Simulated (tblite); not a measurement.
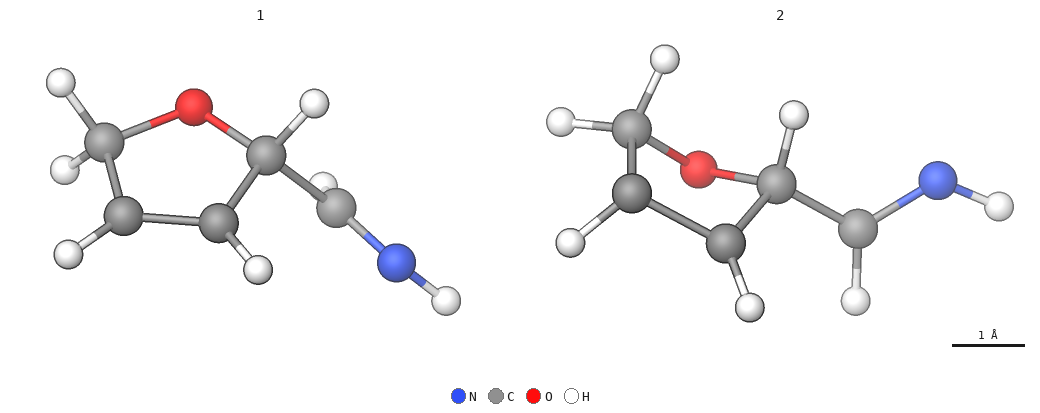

Two geometries of C5H7NO (charge +1, multiplicity 2), drawn at one scale. One is the start of a relaxation, the other its converged end. Style: ball-and-stick. Shown from a free direction.

All numbers below come from tblite, GFN2-xTB geometry optimisation, gas phase. 

Question: Which one is relaxed?

Answer: Structure 1 is the relaxed one. The largest move after the best rigid fit is that of an H atom, 1.79 Å. Largest moves by element: H 1.79 Å, N 1.24 Å, O 0.98 Å, C 0.47 Å. Among the contacts that change: C–C 1.505 → 1.342 Å, C–C 1.446 → 1.565 Å, C–N 1.304 → 1.225 Å, C–C 1.530 → 1.479 Å. Among the angles between lasting bonds that change: C–C–H 112.7° → 127.9°, C–C–H 111.0° → 123.3°, C–C–H 113.6° → 101.8°. Among other motions, torsion angles change about C–C by about 80°. Over 114 geometry steps the energy falls by 274.6 kJ/mol. The run took 0.48 s on 1 thread of Arm Neoverse V2, with other jobs on the host.
